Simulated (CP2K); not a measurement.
# CH3B2I (SMILES IB1BC1) in CP2K

Aim: the energy of CH3B2I.

The results are computed with CP2K 2026.2.

3 further runs of the same task are left out: 1 that didn't finish, 2 set aside as unsound or not needed.

### Step 1. The system as given

CH3B2I: 7 atoms, total charge 0, spin state singlet. SMILES: `IB1BC1`. The shape is that of a GFN2-xTB optimisation.

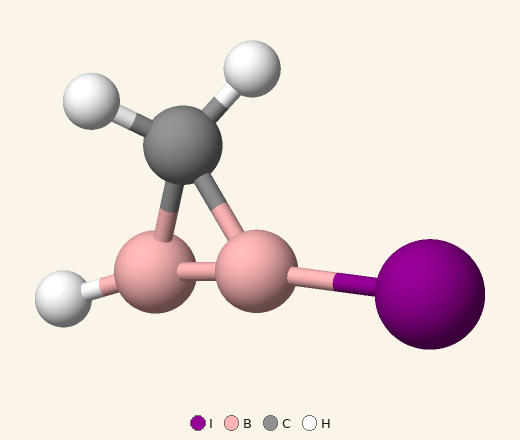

The structure, seen from a chosen angle (iodine purple, boron pink, carbon grey, hydrogen white).

### Step 2. The input as written

Input file mol.inp:

```
&GLOBAL
   PROJECT_NAME mol
   RUN_TYPE SINGLE_POINT
   PRINT_LEVEL MEDIUM
&END GLOBAL
&FORCE_EVAL
   METHOD QS
   &DFT
      ! Quickstep
      &QS
         METHOD PM6
         EPS_DEFAULT 1.0E-10
         &SE
            &COULOMB
               CUTOFF [angstrom] 50
               RC_RANGE [angstrom] 0
            &END COULOMB
            &EXCHANGE
               CUTOFF [angstrom] 50
               RC_RANGE [angstrom] 0
            &END EXCHANGE
         &END SE
      &END QS
      ! isolated system
      &POISSON
         PERIODIC NONE
         POISSON_SOLVER ANALYTIC
      &END POISSON
      &SCF
         SCF_GUESS ATOMIC
         EPS_SCF 1.0E-06
         MAX_SCF 150
         ADDED_MOS 8
         &DIAGONALIZATION
            ALGORITHM STANDARD
         &END DIAGONALIZATION
         &MIXING
            METHOD DIRECT_P_MIXING
            ALPHA 0.4
         &END MIXING
      &END SCF
      ! extra output
      &PRINT
         &MOMENTS
            PERIODIC F
            REFERENCE COM
            MAX_MOMENT 1
         &END MOMENTS
         &MO ON
            ENERGIES T
            OCCUPATION_NUMBERS T
            NDIGITS 6
            &EACH
               QS_SCF 0
            &END EACH
            ADD_LAST NUMERIC
         &END MO
         &HIRSHFELD OFF
         &END HIRSHFELD
      &END PRINT
   &END DFT
   ! structure
   &SUBSYS
      ! vacuum box
      &CELL
         ABC 20.4 19.1 17.5
         PERIODIC NONE
      &END CELL
      &COORD
         I     -2.370930    -1.575120     0.475640
         B     -0.514900    -0.778790    -0.093590
         B      0.989310    -0.517720    -0.174240
         C      0.016370     0.690610     0.072190
         H      2.057870    -0.473470    -0.621110
         H     -0.557630     1.141310     0.876480
         H      0.379910     1.513190    -0.535360
      &END COORD
      &TOPOLOGY
         &CENTER_COORDINATES
         &END CENTER_COORDINATES
      &END TOPOLOGY
   &END SUBSYS
&END FORCE_EVAL
```

On the command line:

```
$ OMP_NUM_THREADS=1 cp2k.psmp -i mol.inp -o mol.out
```

The log of the run:

```text
*******************************************************************************
 *   ___                                                                       *
 *  /   \                                                                      *
 * [ABORT]                                                                     *
 *  \___/               invalid value for enumeration:SINGLE_POINT             *
 *    |                                                                        *
 *  O/|                                                                        *
 * /| |                                                                        *
 * / \                                     input/input_enumeration_types.F:215 *
 *******************************************************************************

 ===== Routine Calling Stack =====

            4 val_create_parsing
            3 section_vals_parse
            2 section_vals_parse
            1 read_input
```

Wall time 0.8 s (1 thread of Intel Xeon 6975P-C (Granite Rapids), shared host); peak memory 0.16 GiB.

### Step 3. Diagnosis

The program refused the input.

The telling line is `\___/               invalid value for enumeration:SINGLE_POINT`. What is wrong: unknown run type.
